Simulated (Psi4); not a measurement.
# C2H6AlCl (dimethylaluminum chloride): BP86/aug-cc-pVDZ (density fitting, sweep point 8)

Aim: the vertical ionisation energy of C2H6AlCl (dimethylaluminum chloride) at BP86/aug-cc-pVDZ (density fitting, sweep point 8), from 2 runs. 

Program for the calculation: Psi4 1.11.

4 further runs of the same task are left out: 4 set aside as unsound or not needed. Runs told in other sessions of the task aren't counted.

## Step 1: The structure to begin with

The species is C2H6AlCl (10 atoms), meant as a singlet with charge 0. SMILES: `[CH3][Al]([CH3])[Cl]`. The shape is that of a PBE0-D4/def2-TZVP optimisation.

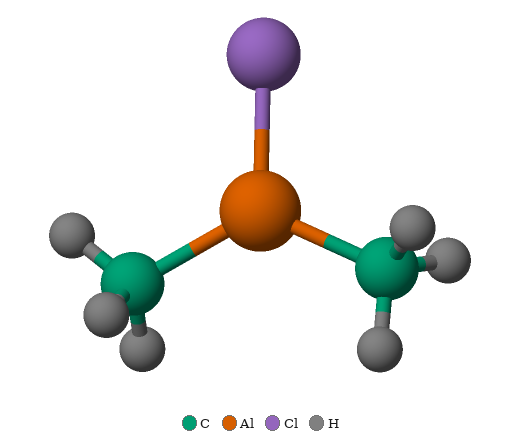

Viewed from a chosen angle; carbon teal, aluminium orange, chlorine purple, hydrogen grey.

## Step 2: The energy at BP86/aug-cc-pVDZ (density fitting, sweep point 8)

Input file job.in:

```
memory 1600 mb

molecule {
  0 1
  C     -0.517700     1.358200    -0.989200
  Al    -0.252300    -0.446600    -0.322400
  C      0.742200    -0.932200     1.273500
  Cl    -1.112300    -2.038200    -1.415400
  H     -1.121400     1.383800    -1.898300
  H     -1.010200     1.981400    -0.235400
  H      0.443800     1.835600    -1.206000
  H      0.102400    -1.471200     1.979300
  H      1.158700    -0.063300     1.788800
  H      1.566900    -1.607500     1.025200
  symmetry c1
}

set {
  basis aug-cc-pVDZ
  puream true
  scf_type df
  dft_radial_points 250
  dft_spherical_points 1202
}

e_tot, wfn = energy('bp86', return_wfn=True)
```

Command:

```bash
$ psi4 job.in job.out -n 1
```

job.out:

```text
[...]
  Running in c1 symmetry.
[...]
  Nuclear repulsion =  189.762243294910661
[...]
  Multiplicity = 1
[...]
  Nalpha       = 24
  Nbeta        = 24
[...]
    Number of basis functions: 154
[...]
   @DF-RKS iter   1:  -781.70752938336580    1.14929e-01   8.45799e-03 DIIS/ADIIS
[...]
   @DF-RKS iter  10:  -782.60667279574955   -1.10447e-08   2.88568e-07 DIIS
[...]
    Orbital Energies [Eh]
    ---------------------
    Doubly Occupied:
       1A   -100.716759     2A    -55.460257     3A     -9.894796
       4A     -9.894331     5A     -9.166179     6A     -6.985768
       7A     -6.982339     8A     -6.981006     9A     -3.956809
      10A     -2.565098    11A     -2.559573    12A     -2.555111
      13A     -0.730498    14A     -0.628893    15A     -0.620850
      16A     -0.375127    17A     -0.364520    18A     -0.363813
      19A     -0.358118    20A     -0.357063    21A     -0.294188
      22A     -0.288178    23A     -0.287703    24A     -0.248305
[...]
  @DF-RKS Final Energy:  -782.60667279574955
   => Energetics <=
    Nuclear Repulsion Energy =            189.7622432949106610
    One-Electron Energy =               -1456.7076299543828100
    Two-Electron Energy =                 544.4294623339029613
    DFT Exchange-Correlation Energy =     -60.0907484701802446
    Empirical Dispersion Energy =           0.0000000000000000
    VV10 Nonlocal Energy =                  0.0000000000000000
    Total Energy =                       -782.6066727957495459
[...]
 Multipole Moments:
 ------------------------------------------------------------------------------------
     Multipole            Electronic (a.u.)      Nuclear  (a.u.)        Total (a.u.)
 ------------------------------------------------------------------------------------
 L = 1.  Multiply by 2.5417464519 to convert [e a0] to [Debye]
 Dipole X            :         -3.7036018            4.0419775            0.3383758
 Dipole Y            :         -6.7150708            7.3400190            0.6249482
 Dipole Z            :         -4.7191927            5.1492524            0.4300596
 Magnitude           :                                                    0.8306683
[...]
```

Run time: 2 min. Hardware: 1 thread of AMD EPYC 9B45 (Zen 5), shared host; peak memory 1.6 GiB.

## Step 3: The doublet cation, same level

Input file job.inp:

```
memory 1.6 GB

molecule {
  1 2
  C     -0.517700     1.358200    -0.989200
  Al    -0.252300    -0.446600    -0.322400
  C      0.742200    -0.932200     1.273500
  Cl    -1.112300    -2.038200    -1.415400
  H     -1.121400     1.383800    -1.898300
  H     -1.010200     1.981400    -0.235400
  H      0.443800     1.835600    -1.206000
  H      0.102400    -1.471200     1.979300
  H      1.158700    -0.063300     1.788800
  H      1.566900    -1.607500     1.025200
  symmetry c1
}

set basis aug-cc-pVDZ
set reference uks
set puream true
set scf_type df
set dft_radial_points 250
set dft_spherical_points 1202
set maxiter 100

e = energy("bp86")
```

Command:

```bash
$ psi4 -n 1 job.inp job.out
```

job.out:

```text
[...]
  Running in c1 symmetry.
[...]
  Nuclear repulsion =  189.762243294910661
[...]
  Multiplicity = 2
[...]
  Nalpha       = 24
  Nbeta        = 23
[...]
    Number of basis functions: 154
[...]
   @DF-UKS iter   1:  -781.27157813210067    5.50880e-01   8.40543e-03 ADIIS/DIIS
[...]
   @DF-UKS iter  12:  -782.25335541852758   -9.04463e-08   2.94063e-07 DIIS
[...]
   @S^2 Observed:                7.531121975E-01
[...]
    Orbital Energies [Eh]
    ---------------------
    Alpha Occupied:
       1A   -100.946896     2A    -55.707519     3A    -10.127035
       4A    -10.126853     5A     -9.394416     6A     -7.214145
       7A     -7.212770     8A     -7.208404     9A     -4.200599
      10A     -2.807485    11A     -2.802408    12A     -2.802146
      13A     -0.952126    14A     -0.851574    15A     -0.842138
      16A     -0.595460    17A     -0.577731    18A     -0.573883
      19A     -0.569257    20A     -0.567156    21A     -0.520666
      22A     -0.516027    23A     -0.495473    24A     -0.486604
    Alpha Virtual:
      25A     -0.258544    26A     -0.222955    27A     -0.161900
[...]
  @DF-UKS Final Energy:  -782.25335541852758
   => Energetics <=
    Nuclear Repulsion Energy =            189.7622432949106610
    One-Electron Energy =               -1445.9050475080043725
    Two-Electron Energy =                 533.6568008389933766
    DFT Exchange-Correlation Energy =     -59.7673520444272057
    Empirical Dispersion Energy =           0.0000000000000000
    VV10 Nonlocal Energy =                  0.0000000000000000
    Total Energy =                       -782.2533554185275761
  UHF NO Occupations:
  HONO-2 :   22  A 1.9997281
  HONO-1 :   23  A 1.9990100
[...]
 Multipole Moments:
 ------------------------------------------------------------------------------------
     Multipole            Electronic (a.u.)      Nuclear  (a.u.)        Total (a.u.)
 ------------------------------------------------------------------------------------
 L = 1.  Multiply by 2.5417464519 to convert [e a0] to [Debye]
 Dipole X            :         -3.3272183            4.0419775            0.7147593
 Dipole Y            :         -6.0356545            7.3400190            1.3043646
 Dipole Z            :         -4.2391287            5.1492524            0.9101237
 Magnitude           :                                                    1.7437238
[...]
```

Wall time 3.9 min (1 thread of AMD EPYC 9B45 (Zen 5), shared host); peak memory 1.6 GiB.

## Step 4: Outcome

At BP86/aug-cc-pVDZ (density fitting, sweep point 8):

| quantity | value |
| --- | --- |
| singlet C2H6AlCl: total energy | -782.60667 Eh |
| singlet C2H6AlCl: dipole moment | 2.11 D |
| singlet C2H6AlCl: HOMO energy | -6.76 eV |
| singlet C2H6AlCl: LUMO energy | -1.56 eV |
| singlet C2H6AlCl: HOMO–LUMO gap | 5.20 eV |
| doublet cation: total energy | -782.25336 Eh |
| doublet cation: HOMO energy (highest over α and β) | -13.24 eV |
| doublet cation: LUMO energy (lowest over α and β) | -12.49 eV |
| doublet cation: ⟨S²⟩ | 0.753 |
| vertical ionisation energy (to the doublet cation) | 9.614 eV |

In words: Removing an electron at fixed nuclei costs 9.61 eV (928 kJ/mol). The negative HOMO energy of the first species, 6.76 eV, lies 2.86 eV below that difference.
